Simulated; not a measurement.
# Al2Cl2F2H2O2: what the fields show

The calculation's input:

```
crystal:
  periodic: [false, false, false]
  atoms:
    - {symbol: Al, position_ang: [-2.444150, -1.240440, -2.677975]}
    - {symbol: Al, position_ang: [-0.005025, 0.037832, -2.164861]}
    - {symbol: Cl, position_ang: [0.100800, 2.126529, -2.029548]}
    - {symbol: Cl, position_ang: [1.752895, -1.073738, -1.907844]}
    - {symbol: F, position_ang: [-3.838193, -0.369114, -2.883216]}
    - {symbol: F, position_ang: [-2.537429, -2.891035, -2.785129]}
    - {symbol: O, position_ang: [-1.459760, -0.630972, -1.255608]}
    - {symbol: O, position_ang: [-0.997745, -0.575803, -3.588957]}
    - {symbol: H, position_ang: [-1.737901, -0.449143, -0.353855]}
    - {symbol: H, position_ang: [-0.708858, -0.753199, -4.488211]}
basis:
  gaussian:
    orbitals: def2-SVPD
output:
  forces: true
  orbitals: {seedname: orbitals}
hamiltonian:
  xc: pbe0
```

Launched as:

```sh
dft run input.yaml --threads 2 --pin off --max-ram 6090MiB --events-out events.jsonl --progress --plain --runs-dir runs
```

Geometry: PBE0-D4/def2-SVP.

Theory: isolated molecule in a Gaussian basis; Kohn-Sham density functional theory, functional PBE0.

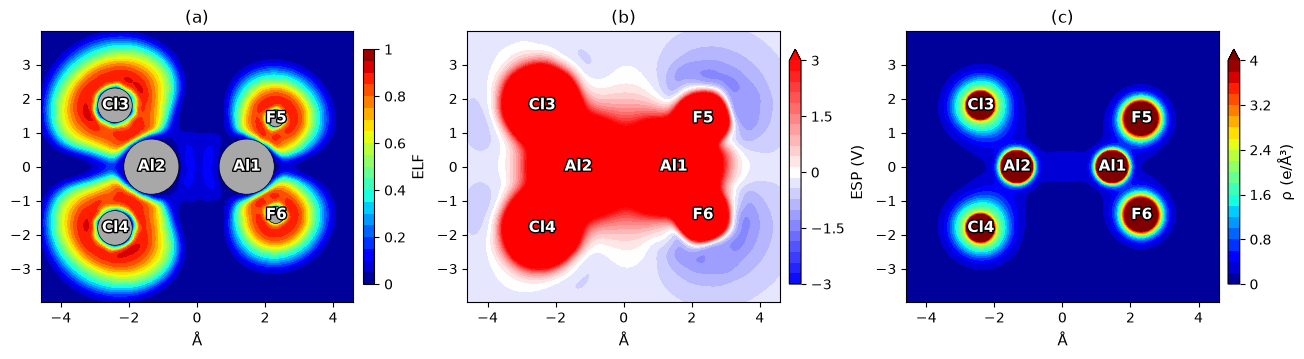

Figure 1. (a) ELF; (b) electrostatic potential; (c) total electron density on the plane of atoms Cl3, Al2 and Cl4. Grey discs cover the atomic cores in the ELF map.

Q: Describe what can be read from this map.

A:
- The plane passes through Al, Cl and F nuclei.
- Al–F (1.66 Å): ρ is about 0.81 e/Å³ halfway; the ELF peaks at about 0.85 in the valence shell of F, 0.6 Å from its nucleus, and is about 0.20 at the midpoint.
- Al–Cl (2.10 Å): ρ at the midpoint is about 0.72 e/Å³; the ELF peaks at about 0.90 in the valence shell of Cl, 0.9 Å from its nucleus, and is about 0.85 at the midpoint.
- The ELF also peaks beside Cl4, F6, F5 and Cl3, away from the bonds: lone-pair regions.
- In this plane, outside the dense part of the molecule, the potential is most negative (−1.4 V) near F5 and F6.

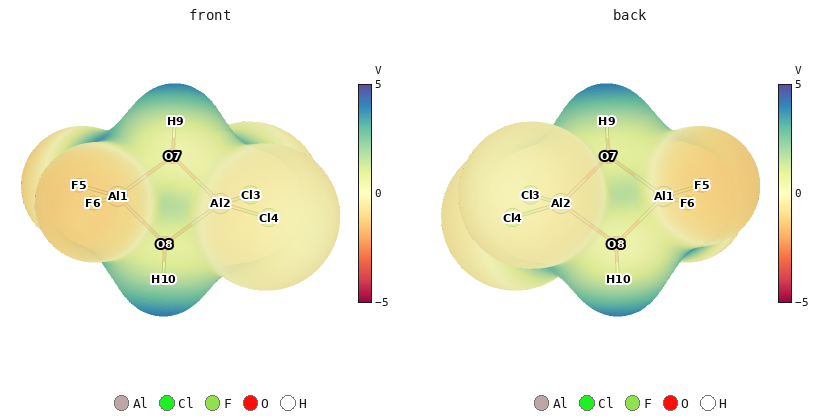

Figure 2. The molecular electrostatic potential painted on the density surface at 0.002 e/bohr³, seen from the front and from behind; red is negative and blue positive.

Q: Describe the electrostatic potential map.

A: The most negative region (about −1.3 V, or −30 kcal/mol for a unit charge) lies over F5 and F6, the most positive (about +4.0 V, or +92 kcal/mol for a unit charge) over H9 and H10.

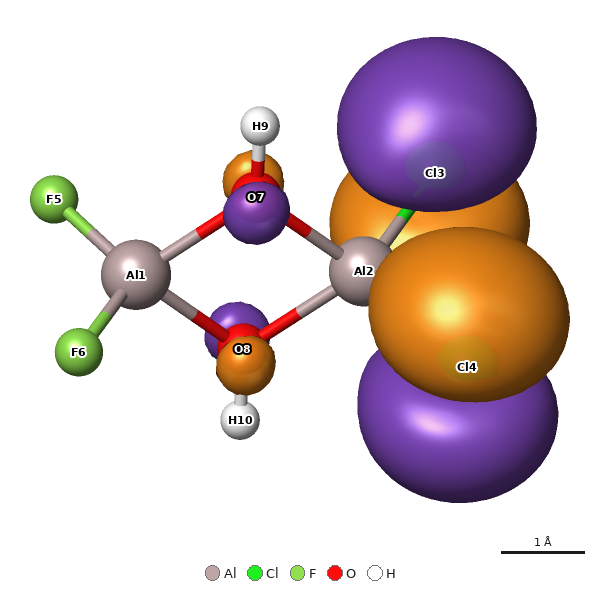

Figure 3. The HOMO−1 at ±0.08 Å⁻³ᐟ² (orange and purple are the two phases), seen at a tilt.

Q: What is the character of this orbital?

A: By Hirshfeld shares it lies mainly on Cl3 (about 45 %) and Cl4 (about 45 %); largely a combination of lone pairs on Cl3 and Cl4. Its energy is −9.47 eV.

Cost: the run behind this (10 atoms in its input) needed 14 s on 2 threads of Intel Xeon Platinum 8488C (Sapphire Rapids). The host was shared, and the program was a development build.
